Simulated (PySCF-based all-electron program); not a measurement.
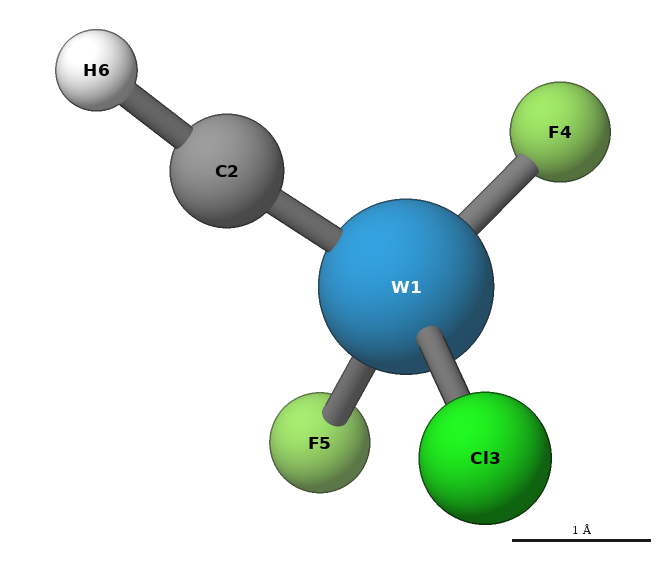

The picture comes from a calculation with PySCF-based all-electron program.

Orthographic view with a scale bar. Charge 0, singlet. Geometry: a fixed input geometry, not necessarily a minimum.

Write Cartesian coordinates in Å in the frame of the picture: x to the right, y up, z towards the viewer, origin at the mean of the atomic positions.

```xyz
6
CHClF2W
W    0.41  -0.19  -0.09
C   -0.89   0.65   0.28
Cl   0.99  -1.44   1.57
F    1.53   0.93  -0.74
F   -0.21  -1.33  -1.62
H   -1.84   1.38   0.60
```
